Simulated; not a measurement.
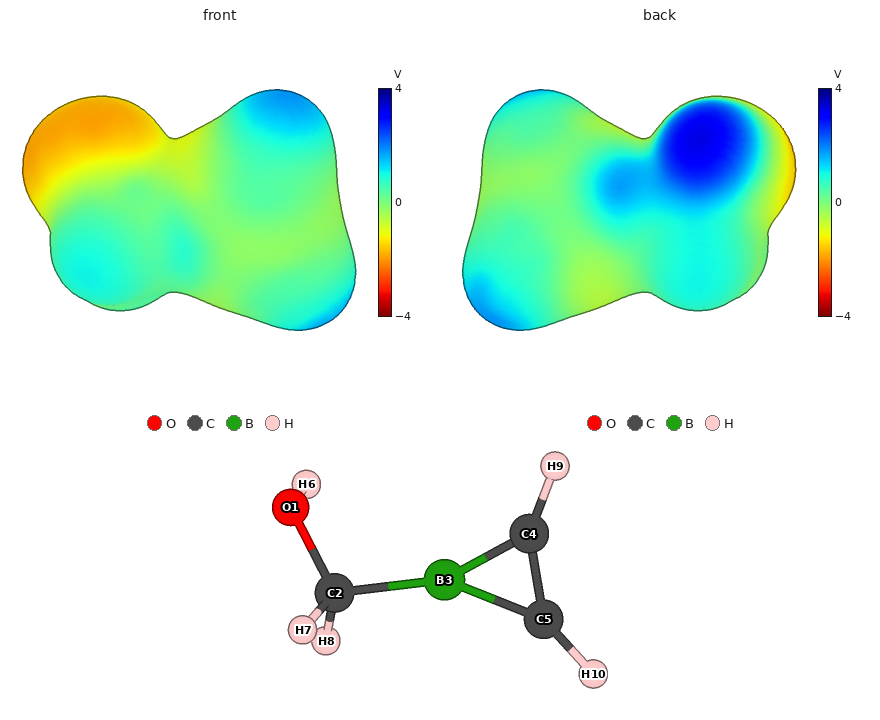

Figure. C3H5BO (SMILES OCB1C=C1). The molecular electrostatic potential painted on the density surface at 0.004 e/bohr³, seen from the front and from behind; red is negative and blue positive. The bare structure is drawn below in the same view.

All numbers below come from SCF PBE0, Gaussian basis.

| atom | x (Å) | y (Å) | z (Å) |
| --- | --- | --- | --- |
| O | -1.4440 | -1.5099 | 0.1938 |
| C | -0.1746 | -1.2554 | -0.2321 |
| B | 0.2194 | 0.2559 | 0.0285 |
| C | 0.2798 | 1.5157 | 0.8516 |
| C | 1.1021 | 1.4439 | -0.2507 |
| H | -2.0789 | -1.1141 | -0.5478 |
| H | 0.5268 | -1.9163 | 0.3533 |
| H | -0.0106 | -1.4696 | -1.3191 |
| H | -0.2060 | 2.0698 | 1.7356 |
| H | 1.8690 | 1.9290 | -0.8101 |

Which sites attract a positive test charge, and which a negative one?

Answer. A positive charge is drawn to the negative regions and a negative charge to the positive ones. The most negative region (about −1.9 V, or −44 kcal/mol for a unit charge) lies over O1, the most positive (about +3.2 V, or +74 kcal/mol for a unit charge) over H6. O1 is a likely acceptor of a hydrogen bond.

Time and hardware: the run behind this (10 atoms in its input) needed 5 s on one thread of Arm Neoverse V2. The host was shared, so the time is rough. The program was a development build.
